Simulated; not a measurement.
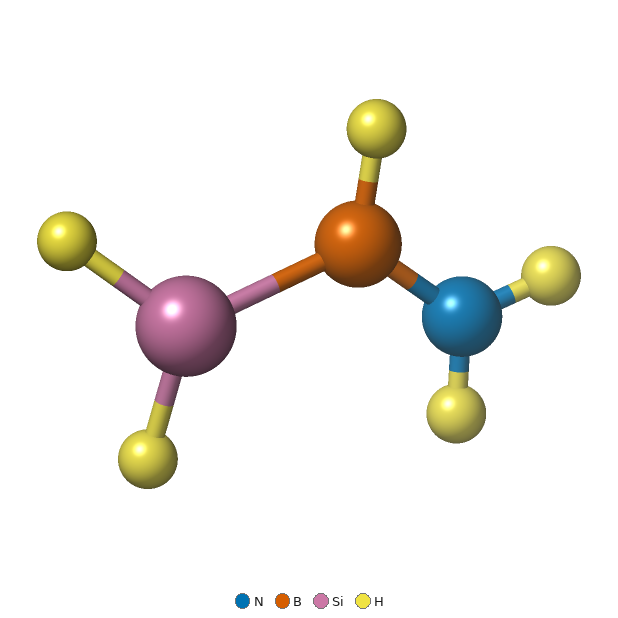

State: neutral, doublet. The geometry was computed by an optimisation with PBE0-D4/def2-TZVP. No frequency run is at hand to confirm it as a minimum. Level of theory: UHF-CCSD(T), frozen core/def2-TZVPP.

Computed properties:

The species is BH₅NSi.
- ⟨S²⟩ of the determinant: 0.766
- T1 diagnostic: 0.016

The CCSD(T)/def2-TZVPP run behind this (8 atoms in its input) took 95 s of wall time on 2 threads of Arm Neoverse V1. The host was shared with other jobs. The program was a development build.
